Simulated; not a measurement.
BH12PSi4 (Si6H12 ring rod)

Input

```
crystal:
  periodic: [false, false, false]
  atoms:
    - {symbol: B, position_ang: [-0.603842, -0.628389, 1.908118]}
    - {symbol: Si, position_ang: [1.950023, -0.668676, -0.625460]}
    - {symbol: Si, position_ang: [-0.736845, 2.011801, -0.610836]}
    - {symbol: Si, position_ang: [-1.871742, 0.480613, 0.782839]}
    - {symbol: Si, position_ang: [0.666087, 0.736781, -2.010900]}
    - {symbol: P, position_ang: [0.476007, -1.740928, 0.762997]}
    - {symbol: H, position_ang: [-1.225418, -1.391338, 2.640253]}
    - {symbol: H, position_ang: [0.201133, 0.089357, 2.495257]}
    - {symbol: H, position_ang: [2.751925, -1.734586, -1.325204]}
    - {symbol: H, position_ang: [2.842030, 0.080263, 0.326211]}
    - {symbol: H, position_ang: [-1.603169, 2.874800, -1.495780]}
    - {symbol: H, position_ang: [0.180081, 2.919863, 0.172427]}
    - {symbol: H, position_ang: [-2.738026, -0.314625, -0.173945]}
    - {symbol: H, position_ang: [-2.817594, 1.296295, 1.632778]}
    - {symbol: H, position_ang: [-0.128641, -0.192109, -2.895451]}
    - {symbol: H, position_ang: [1.627741, 1.506906, -2.881296]}
    - {symbol: H, position_ang: [-0.248615, -2.597774, -0.124485]}
    - {symbol: H, position_ang: [1.278845, -2.728234, 1.422499]}
basis:
  gaussian: {orbitals: def2-TZVP, initial_orbitals: start.molden}
hamiltonian: {xc: pbe0, dispersion: d4}
scf: {omitted_lower_state_checks: [starts]}
output: {forces: true, orbitals: {seedname: orbitals}}
```

Run with:

```sh
dft run in.yaml --threads 4 --pin off --events-out ev --progress --plain --max-ram 4787MiB
```

Geometry: PBE-D4/def2-SVP.

The calculation used RKS PBE0-D4/def2-TZVP.

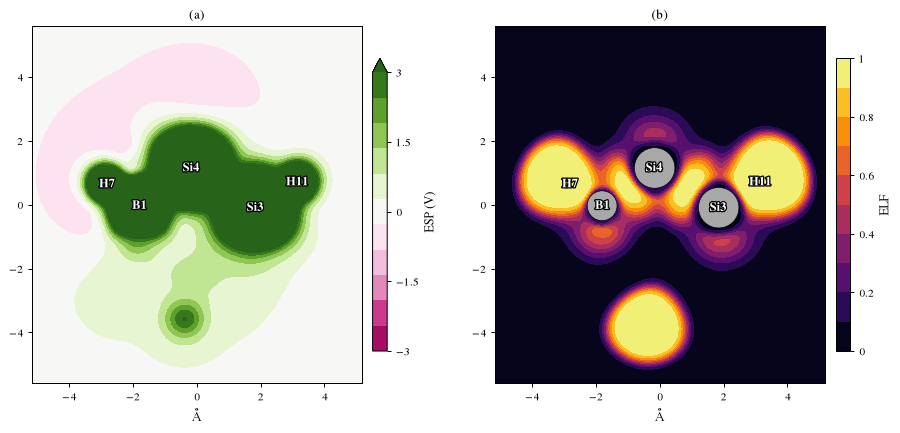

Figure 1. (a) molecular electrostatic potential; (b) ELF on the plane of atoms Si4, B1 and H7. Grey discs cover the atomic cores in the ELF map.

Q: What does the map show?

A: The plane passes through B, Si and H nuclei.
Si–B (2.03 Å): the ELF peaks at about 0.95 between the atoms: localised, covalent bonding.
Si–Si (2.36 Å): the ELF peaks at about 1 between the atoms; a shared electron pair.
B–H (1.23 Å): the ELF climbs to about 1 towards the hydrogen, as it does in any bond to H: a covalent bond by its length.
Si–H (1.51 Å): the ELF climbs to about 1 towards the hydrogen.
In this plane, outside the dense part of the molecule, the potential is most negative (−0.6 V) near H7.

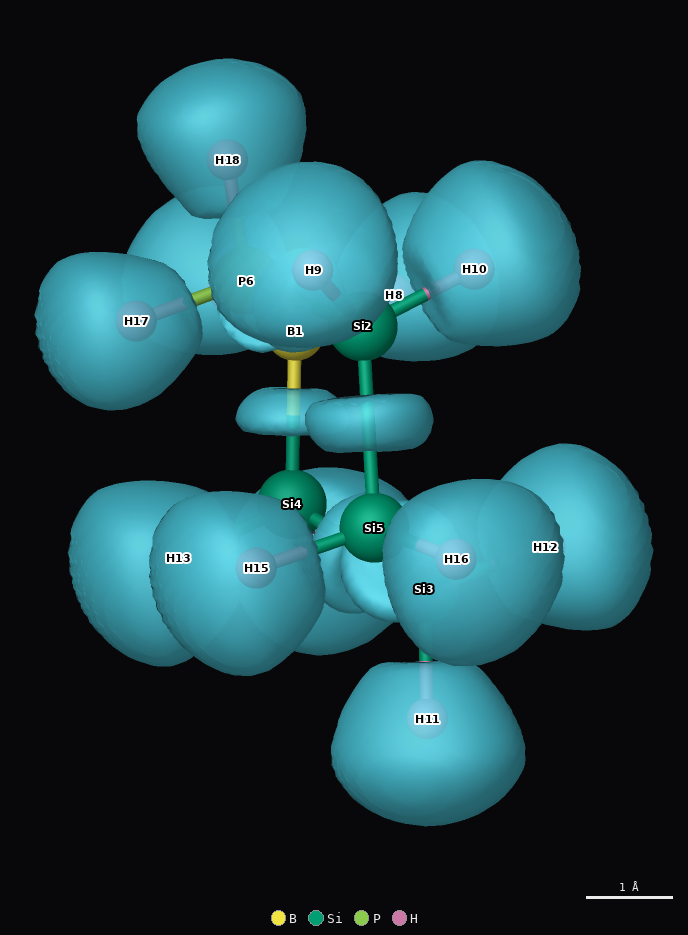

Figure 2. Isosurface of the ELF at 0.85 (cyan), seen at an oblique angle. Core shells and regions of very low density are left out.

Q: What do the ELF domains correspond to?

A: At this value the surface marks out one region between bonded B–P atoms (shared pairs), one region between bonded B–Si atoms (shared pairs), one region between bonded P–Si atoms (shared pairs), three regions between bonded Si–Si atoms (shared pairs) and twelve regions around hydrogen nuclei. Along the contacts the grid gives the following. B–P (1.93 Å): the ELF peaks at about 0.95 between the atoms; a shared electron pair.

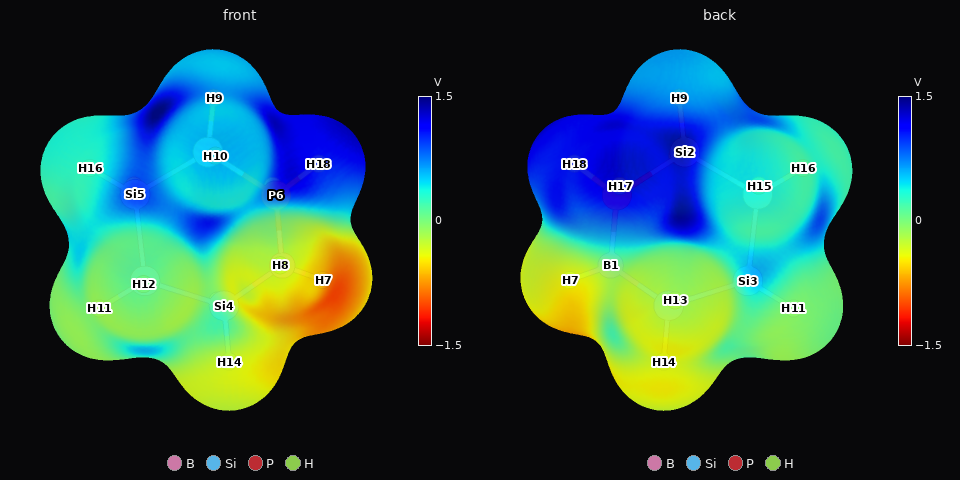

Figure 3. The electrostatic potential painted on the density surface at 0.002 e/bohr³, seen from the front and from behind; the colour scale runs from red (negative) to blue (positive).

Q: Where is the surface potential most negative and most positive?

A: The most negative region (about −1.0 V) lies over H7, the most positive (about +1.4 V) over Si2, Si4, Si5 and P6.

Time and hardware: the PBE0-D4/def2-TZVP single point behind this (18 atoms in its input) took 12 s of wall time on 4 threads of Arm Neoverse V2. The host was shared, so the time is rough. The program was a development build.
